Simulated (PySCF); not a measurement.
**Single-point calculation of GeP (charge +1) (part 1 of 2)**

The run: single-point calculation of GeP, charge +1, multiplicity 3. Method and program: ROHF/cc-pvdz, nevpt2 (PySCF 2.14.0).

Some settings of this run were made unusual or wrong on purpose.

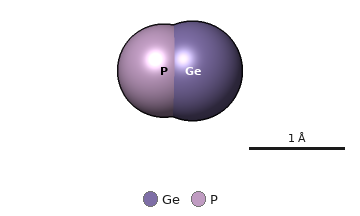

The input geometry (ball-and-stick view, seen at a tilt). Sticks mark near contacts.

Input:
```python
from pyscf import gto, scf, mcscf, mrpt

mol = gto.M(
    atom='Ge 0 0 0; P 0 0 0.3',
    basis='cc-pvdz',
    charge=1,
    spin=2,
    verbose=4,
)
mf = scf.ROHF(mol)
mf = mf.density_fit(auxbasis='def2-universal-jkfit')
mf.kernel()
mc = mcscf.CASSCF(mf, 6, 8)
mc.kernel()
mc.analyze()
mrpt.NEVPT(mc).kernel()
mf.dip_moment()
print('orbital energies (hartree):', mf.mo_energy[..., max(0, mol.nelec[1]-3):mol.nelec[0]+3].round(4))
```

Hardware: 1 CPU thread, shared host.

Command:
```bash
python input.py
```

Output:
```
PySCF version 2.14.0

[INPUT] verbose = 4
[INPUT] num. atoms = 2
[INPUT] num. electrons = 46
[INPUT] charge = 1
[INPUT] spin (= nelec alpha-beta = 2S) = 2
[INPUT] symmetry False subgroup None
[INPUT] Mole.unit = angstrom
[INPUT] Symbol           X                Y                Z      unit          X                Y                Z       unit  Magmom
[INPUT]  1 Ge     0.000000000000   0.000000000000   0.000000000000 AA    0.000000000000   0.000000000000   0.000000000000 Bohr   0.0
[INPUT]  2 P      0.000000000000   0.000000000000   0.300000000000 AA    0.000000000000   0.000000000000   0.566917837370 Bohr   0.0

nuclear repulsion = 846.683537472
number of shells = 11
number of NR pGTOs = 118
number of NR cGTOs = 45
basis = cc-pvdz
ecp = {}

******** <class 'pyscf.df.df_jk.DFROHF'> ********
method = DFROHF
initial guess = minao
damping factor = 0
level_shift factor = 0
DIIS = <class 'pyscf.scf.diis.CDIIS'>
diis_start_cycle = 1
diis_space = 8
diis_damp = 0
SCF conv_tol = 1e-09
SCF conv_tol_grad = None
SCF max_cycles = 50
direct_scf = False
num. doubly occ = 22  num. singly occ = 2
Set gradient conv threshold to 3.16228e-05
******** <class 'pyscf.df.df.DF'> ********
auxbasis = def2-universal-jkfit
init E= -2393.12406019331
  HOMO = 0.00933908633839673  LUMO = 0.0129661543608414  gap/eV = 0.09870
cycle= 1 E= -2258.96120673996  delta_E=  134  |g|=  1.7  |ddm|=   62
  HOMO = -0.418989129283179  LUMO = -0.302747361275866  gap/eV = 3.16310
cycle= 2 E= -2259.3931282138  delta_E= -0.432  |g|= 0.168  |ddm|= 17.3
  HOMO = -0.275045364277525  LUMO = -0.166024729006004  gap/eV = 2.96660
cycle= 3 E= -2259.40061947492  delta_E= -0.00749  |g|= 0.0223  |ddm|= 1.91
  HOMO = -0.283758018784491  LUMO = -0.173294233616755  gap/eV = 3.00587
cycle= 4 E= -2259.40085132334  delta_E= -0.000232  |g|= 0.00462  |ddm|= 0.367
  HOMO = -0.283278414618155  LUMO = -0.172474327977159  gap/eV = 3.01513
cycle= 5 E= -2259.40085997628  delta_E= -8.65e-06  |g|= 0.000852  |ddm|= 0.0439
  HOMO = -0.282955508406047  LUMO = -0.172380578789319  gap/eV = 3.00890
cycle= 6 E= -2259.40086024244  delta_E= -2.66e-07  |g|= 0.000107  |ddm|= 0.00608
  HOMO = -0.28299305589176  LUMO = -0.172395091074065  gap/eV = 3.00952
cycle= 7 E= -2259.40086024948  delta_E= -7.03e-09  |g|= 1.31e-05  |ddm|= 0.000899
  HOMO = -0.282983316642036  LUMO = -0.172387893981352  gap/eV = 3.00945
cycle= 8 E= -2259.40086024956  delta_E= -7.91e-11  |g|= 1.32e-06  |ddm|= 0.000101
  HOMO = -0.282982893560864  LUMO = -0.172387508996717  gap/eV = 3.00945
Extra cycle  E= -2259.40086024957  delta_E= -1.46e-11  |g|= 3.68e-07  |ddm|= 1.12e-05
converged SCF energy = -2259.40086024957

******** <class 'pyscf.mcscf.df.DFCASSCF'> ********
CAS (5e+3e, 6o), ncore = 19, nvir = 20
max_cycle_macro = 50
max_cycle_micro = 4
conv_tol = 1e-07
conv_tol_grad = None
orbital rotation max_stepsize = 0.02
orbital rotation threshold for CI restart = 0.01
augmented hessian ah_max_cycle = 30
augmented hessian ah_conv_tol = 1e-12
augmented hessian ah_linear dependence = 1e-14
augmented hessian ah_level shift = 1e-08
augmented hessian ah_start_tol = 2.5
augmented hessian ah_start_cycle = 3
augmented hessian ah_grad_trust_region = 3
kf_trust_region = 3
kf_interval = 4
ci_response_space = 4
ci_grad_trust_region = 3
with_dep4 0
natorb = False
canonicalization = True
sorting_mo_energy = False
ao2mo_level = 2
internal_rotation = False
******** <class 'pyscf.fci.direct_spin1.FCISolver'> ********
max. cycles = 50
conv_tol = 1e-08
davidson only = False
linear dependence = 1e-12
level shift = 0.001
max iter space = 12
nroots = 1
pspace_size = 400
spin = None
DFCASCI/DFCASSCF: density fitting for JK matrix and 2e integral transformation
CASCI E = -2259.40694889090  S^2 = 2.0000000
Set conv_tol_grad to 0.000316228
macro iter   1 ( 21 JK    4 micro), CASSCF E = -2259.41788404960  dE = -1.09351587e-02  S^2 = 2.0000000
               |grad[o]|=0.0127  |grad[c]|=0.0184  |ddm|=0.0187  |maxRot[o]|=0.303
macro iter   2 ( 17 JK    4 micro), CASSCF E = -2259.41974752315  dE = -1.86347355e-03  S^2 = 2.0000000
               |grad[o]|=0.0126  |grad[c]|=0.0136  |ddm|=0.00463  |maxRot[o]|=0.115
macro iter   3 (  7 JK    2 micro), CASSCF E = -2259.42000704899  dE = -2.59525836e-04  S^2 = 2.0000000
               |grad[o]|=0.00466  |grad[c]|=0.0108  |ddm|=0.000837  |maxRot[o]|=0.0699
macro iter   4 (  6 JK    2 micro), CASSCF E = -2259.42010787206  dE = -1.00823077e-04  S^2 = 2.0000000
               |grad[o]|=0.00263  |grad[c]|=0.00631  |ddm|=0.000576  |maxRot[o]|= 0.05
macro iter   5 (  4 JK    1 micro), CASSCF E = -2259.42013901544  dE = -3.11433805e-05  S^2 = 2.0000000
               |grad[o]|=0.00127  |grad[c]|=0.0046  |ddm|=0.000642  |maxRot[o]|= 0.04
macro iter   6 (  3 JK    1 micro), CASSCF E = -2259.42013994395  dE = -9.28509053e-07  S^2 = 2.0000000
               |grad[o]|=0.000337  |grad[c]|=0.0004  |ddm|=0.000224  |maxRot[o]|=0.00246
macro iter   7 (  3 JK    1 micro), CASSCF E = -2259.42014000243  dE = -5.84741429e-08  S^2 = 2.0000000
               |grad[o]|=0.000109  |grad[c]|=0.000102  |ddm|=6.8e-05  |maxRot[o]|=0.000604
1-step CASSCF converged in   7 macro ( 61 JK  15 micro) steps
CASSCF canonicalization
Density matrix diagonal elements [1.998949   1.998949   1.97682426 1.000943   1.000943   0.02339174]
CASSCF energy = -2259.42014000243
CASCI E = -2259.42014000243  E(CI) = -22.4686963963140  S^2 = 2.0000000
Natural occ [1.99895499 1.99895499 1.97688939 1.00093701 1.00093701 0.02332661]
Natural orbital (expansion on meta-Lowdin AOs) in CAS space
               #1        #2        #3        #4        #5
0 Ge 1s         -0.00000  -0.00000  -0.00622   0.00000   0.00000
0 Ge 2s         -0.00000  -0.00000  -0.03631   0.00000   0.00000
0 Ge 3s         -0.00000  -0.00000  -0.02900   0.00000   0.00000
0 Ge 4s         -0.00000  -0.00000   0.18066  -0.00000  -0.00000
0 Ge 5s         -0.00000   0.00000  -0.00113  -0.00000  -0.00000
0 Ge 2px         0.00037  -0.00452  -0.00000  -0.00507   0.00023
0 Ge 2py        -0.00452  -0.00037  -0.00000  -0.00023  -0.00507
0 Ge 2pz        -0.00000  -0.00000  -0.01411   0.00000   0.00000
0 Ge 3px        -0.00972   0.11744   0.00000  -0.01390   0.00062
0 Ge 3py         0.11744   0.00972   0.00000  -0.00062  -0.01390
0 Ge 3pz        -0.00000  -0.00000  -0.09114   0.00000   0.00000
0 Ge 4px        -0.01647   0.19901   0.00000   0.91943  -0.04096
0 Ge 4py         0.19901   0.01647   0.00000   0.04096   0.91943
0 Ge 4pz         0.00000   0.00000  -0.46689   0.00000   0.00000
0 Ge 5px        -0.00377   0.04561  -0.00000  -0.19885   0.00886
0 Ge 5py         0.04561   0.00377  -0.00000  -0.00886  -0.19885
0 Ge 5pz         0.00000   0.00000  -0.14933   0.00000   0.00000
0 Ge 3dxy        0.00000   0.00000   0.00000   0.00000   0.00000
0 Ge 3dyz        0.15547   0.01287  -0.00000  -0.00769  -0.17253
0 Ge 3dz^2      -0.00000  -0.00000  -0.06528  -0.00000  -0.00000
0 Ge 3dxz       -0.01287   0.15547  -0.00000  -0.17253   0.00769
0 Ge 3dx2-y2    -0.00000   0.00000   0.00000   0.00000  -0.00000
0 Ge 4dxy        0.00000   0.00000  -0.00000   0.00000   0.00000
0 Ge 4dyz       -0.22834  -0.01890  -0.00000  -0.00113  -0.02548
0 Ge 4dz^2       0.00000   0.00000   0.03049   0.00000   0.00000
0 Ge 4dxz        0.01890  -0.22834  -0.00000  -0.02548   0.00113
0 Ge 4dx2-y2    -0.00000   0.00000  -0.00000   0.00000  -0.00000
1 P 1s           0.00000   0.00000   0.03400  -0.00000  -0.00000
1 P 2s           0.00000   0.00000   0.05085  -0.00000  -0.00000
1 P 3s           0.00000   0.00000  -0.16054  -0.00000  -0.00000
1 P 4s          -0.00000  -0.00000   0.08776  -0.00000  -0.00000
1 P 2px         -0.00891   0.10767   0.00000   0.01210  -0.00054
1 P 2py          0.10767   0.00891   0.00000   0.00054   0.01210
1 P 2pz         -0.00000  -0.00000  -0.07086   0.00000   0.00000
1 P 3px         -0.06895   0.83305   0.00000  -0.23731   0.01057
1 P 3py          0.83305   0.06895   0.00000  -0.01057  -0.23731
1 P 3pz          0.00000   0.00000  -0.78520  -0.00000  -0.00000
1 P 4px          0.02852  -0.34452  -0.00000  -0.04408   0.00196
1 P 4py         -0.34452  -0.02852  -0.00000  -0.00196  -0.04408
1 P 4pz         -0.00000  -0.00000   0.21547  -0.00000  -0.00000
1 P 3dxy        -0.00000  -0.00000  -0.00000   0.00000   0.00000
1 P 3dyz        -0.19269  -0.01595  -0.00000  -0.00691  -0.15522
1 P 3dz^2       -0.00000  -0.00000   0.07731  -0.00000  -0.00000
1 P 3dxz         0.01595  -0.19269  -0.00000  -0.15522   0.00691
1 P 3dx2-y2      0.00000  -0.00000  -0.00000   0.00000  -0.00000
               #6
0 Ge 1s         -0.00384
0 Ge 2s         -0.02048
0 Ge 3s         -0.05153
0 Ge 4s          0.36518
0 Ge 5s         -0.16869
0 Ge 2px        -0.00000
0 Ge 2py        -0.00000
0 Ge 2pz        -0.00536
0 Ge 3px        -0.00000
0 Ge 3py        -0.00000
0 Ge 3pz        -0.04442
0 Ge 4px         0.00000
0 Ge 4py         0.00000
0 Ge 4pz        -0.53556
0 Ge 5px        -0.00000
0 Ge 5py        -0.00000
0 Ge 5pz        -0.28595
0 Ge 3dxy        0.00000
0 Ge 3dyz       -0.00000
0 Ge 3dz^2       0.12479
0 Ge 3dxz       -0.00000
0 Ge 3dx2-y2    -0.00000
0 Ge 4dxy        0.00000
0 Ge 4dyz       -0.00000
0 Ge 4dz^2      -0.11076
0 Ge 4dxz       -0.00000
0 Ge 4dx2-y2    -0.00000
1 P 1s          -0.00442
1 P 2s           0.07718
1 P 3s           0.15495
1 P 4s          -0.04033
1 P 2px          0.00000
1 P 2py          0.00000
1 P 2pz         -0.00245
1 P 3px         -0.00000
1 P 3py         -0.00000
1 P 3pz          0.44716
1 P 4px         -0.00000
1 P 4py         -0.00000
1 P 4pz         -0.05991
1 P 3dxy         0.00000
1 P 3dyz        -0.00000
1 P 3dz^2        0.44889
1 P 3dxz        -0.00000
1 P 3dx2-y2     -0.00000
<mo_coeff-mcscf|mo_coeff-hf>  1      1        1.00000000
<mo_coeff-mcscf|mo_coeff-hf>  2      2        1.00000000
<mo_coeff-mcscf|mo_coeff-hf>  3      3        1.00000000
<mo_coeff-mcscf|mo_coeff-hf>  4      4        0.89861540
<mo_coeff-mcscf|mo_coeff-hf>  4      5        0.43873561
<mo_coeff-mcscf|mo_coeff-hf>  5      4       -0.43873561
<mo_coeff-mcscf|mo_coeff-hf>  5      5        0.89861540
<mo_coeff-mcscf|mo_coeff-hf>  6      6        0.99999994
<mo_coeff-mcscf|mo_coeff-hf>  7      7        0.99999817
<mo_coeff-mcscf|mo_coeff-hf>  8      9        0.98850274
<mo_coeff-mcscf|mo_coeff-hf>  9      8        0.98850274
<mo_coeff-mcscf|mo_coeff-hf>  10     10       0.99998711
<mo_coeff-mcscf|mo_coeff-hf>  11     11       0.99999898
<mo_coeff-mcscf|mo_coeff-hf>  12     13       0.99660101
<mo_coeff-mcscf|mo_coeff-hf>  13     12       0.99660101
<mo_coeff-mcscf|mo_coeff-hf>  14     14       0.99316303
<mo_coeff-mcscf|mo_coeff-hf>  15     15       0.99316303
<mo_coeff-mcscf|mo_coeff-hf>  16     16       0.99998676
<mo_coeff-mcscf|mo_coeff-hf>  17     18       0.96892327
<mo_coeff-mcscf|mo_coeff-hf>  18     17       0.96892327
<mo_coeff-mcscf|mo_coeff-hf>  19     19       0.99790354
<mo_coeff-mcscf|mo_coeff-hf>  20     20       0.96895199
<mo_coeff-mcscf|mo_coeff-hf>  21     21       0.96895199
<mo_coeff-mcscf|mo_coeff-hf>  22     22       0.99788068
<mo_coeff-mcscf|mo_coeff-hf>  23     23       0.99996230
<mo_coeff-mcscf|mo_coeff-hf>  24     24       0.99996230
<mo_coeff-mcscf|mo_coeff-hf>  25     25       0.69048298
<mo_coeff-mcscf|mo_coeff-hf>  25     26       0.44916271
<mo_coeff-mcscf|mo_coeff-hf>  26     25      -0.60750030
<mo_coeff-mcscf|mo_coeff-hf>  26     26       0.78202717
<mo_coeff-mcscf|mo_coeff-hf>  27     28       0.99976885
<mo_coeff-mcscf|mo_coeff-hf>  28     27       0.99976885
<mo_coeff-mcscf|mo_coeff-hf>  29     29       0.99759566
<mo_coeff-mcscf|mo_coeff-hf>  30     30       0.99759566
<mo_coeff-mcscf|mo_coeff-hf>  31     31       0.88171485
<mo_coeff-mcscf|mo_coeff-hf>  32     32       0.99593772
<mo_coeff-mcscf|mo_coeff-hf>  33     33       0.99593772
<mo_coeff-mcscf|mo_coeff-hf>  34     34       0.89008346
<mo_coeff-mcscf|mo_coeff-hf>  35     35       0.95735653
<mo_coeff-mcscf|mo_coeff-hf>  36     36       0.92402925
<mo_coeff-mcscf|mo_coeff-hf>  37     37       0.92402925
<mo_coeff-mcscf|mo_coeff-hf>  38     38       0.96608631
<mo_coeff-mcscf|mo_coeff-hf>  39     40       0.99847606
<mo_coeff-mcscf|mo_coeff-hf>  40     39       0.99847606
<mo_coeff-mcscf|mo_coeff-hf>  41     41       0.67836629
<mo_coeff-mcscf|mo_coeff-hf>  41     42       0.73472208
<mo_coeff-mcscf|mo_coeff-hf>  42     41       0.73472208
```

The PySCF run behind this (2 atoms in its input) took 4.8 s of wall time on one thread (processor not recorded).
